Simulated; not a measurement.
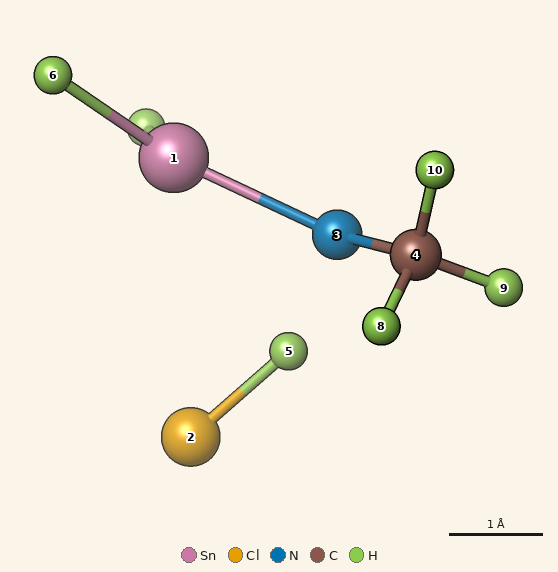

CH6ClNSn, before the constrained relaxation. The picture is a ball-and-stick view, seen at a tilt.

The reaction that was planned forms Cl2–H5 and breaks Sn1–Cl2, N3–H5 (atoms numbered from 1 in input order).

All numbers below come from RKS PBE0-D4/def2-SVP.

Input
```yaml
crystal:
  periodic: [false, false, false]
  atoms:
    - {symbol: Sn, position_ang: [-1.317700, -0.823600, -0.457500]}
    - {symbol: Cl, position_ang: [1.561400, -1.925200, -0.993300]}
    - {symbol: N, position_ang: [0.146900, 0.455200, -0.301100]}
    - {symbol: C, position_ang: [0.595800, 1.209400, 0.831600]}
    - {symbol: H, position_ang: [1.119100, -0.564700, -0.701800]}
    - {symbol: H, position_ang: [-2.737600, -1.593600, 0.426700]}
    - {symbol: H, position_ang: [-1.596000, -1.064800, -2.134700]}
    - {symbol: H, position_ang: [1.088000, 0.601000, 1.596100]}
    - {symbol: H, position_ang: [1.338300, 1.905200, 0.435900]}
    - {symbol: H, position_ang: [-0.198200, 1.801100, 1.298000]}
basis:
  gaussian: {orbitals: def2-SVP}
hamiltonian: {xc: pbe0, dispersion: d4}
relax: {f_tol: 0.04, max_steps: 150, escape_saddle: false, constraints: [{distance: [1, 4]}, {distance: [0, 1]}, {distance: [2, 4]}]}
```

Run as
```bash
dft run in.yaml --threads 8 --pin off --events-out ev --progress --plain --max-ram 19148MiB
```

What does the optimiser find from here?

The energy falls by 6.63 kcal/mol in 10 geometry steps. Largest force component left free by the constraints: 0.97 eV/Å at the start, 0.026 eV/Å at the end. The largest move after the best rigid fit is that of H6, 1.02 Å. By element the largest moves are H 1.02 Å, Cl 0.42 Å, N 0.31 Å, Sn 0.18 Å, C 0.14 Å. Near-neighbour distances that change, for instance: Sn1–H6 1.841 → 1.727 Å, Sn1–H5 2.463 → 2.521 Å, Sn1–H7 1.717 → 1.691 Å, Sn1–N3 1.951 → 1.930 Å. Bond angles that change, for instance: N3–Sn1–H6 144.5° → 117.1°, N3–Sn1–H7 107.0° → 127.2°, H6–Sn1–H7 106.6° → 114.3°. Among other motions, groups turn about N3–C4 by about 45°.

History of the run:

```tsv
step	E − E(0), kcal/mol	largest force component, eV/Å
0	0.00	0.9701
1	-3.10	0.6757
2	-4.66	0.1469
3	-5.34	0.1853
4	-5.80	0.2280
5	-6.04	0.2202
6	-6.30	0.1775
7	-6.43	0.2803
8	-6.53	0.1904
9	-6.59	0.1511
10	-6.63	0.0256
```

The structure at the end:

```xyz
10

Sn   -1.2234   -0.7829   -0.6007
Cl    1.5422   -2.0053   -1.4051
N     0.3548    0.2503   -0.1913
C     0.4989    1.1575    0.9141
H     1.2895   -0.7054   -0.7904
H    -2.5852   -0.5838    0.4417
H    -1.5614   -1.6061   -2.0389
H     1.2629    0.7926    1.6251
H     0.8497    2.1435    0.5560
H    -0.4279    1.3397    1.4893
```

The end point in the same view:

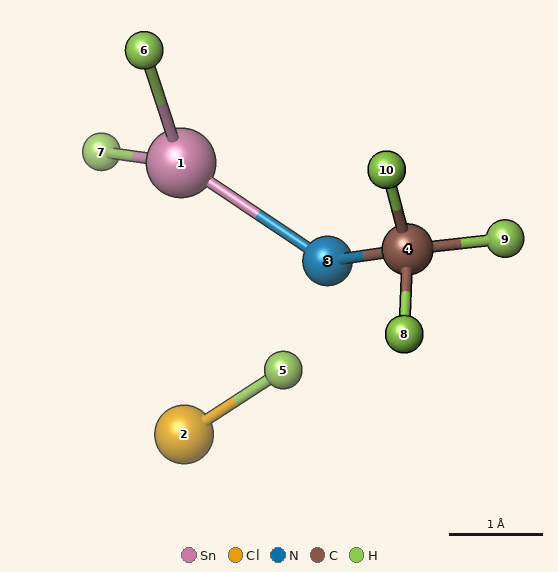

The PBE0-D4/def2-SVP run behind this (10 atoms in its input) took 9 s (wall time) on 8 threads of Intel Xeon 6975P-C. The host was shared, and the program was a development build.
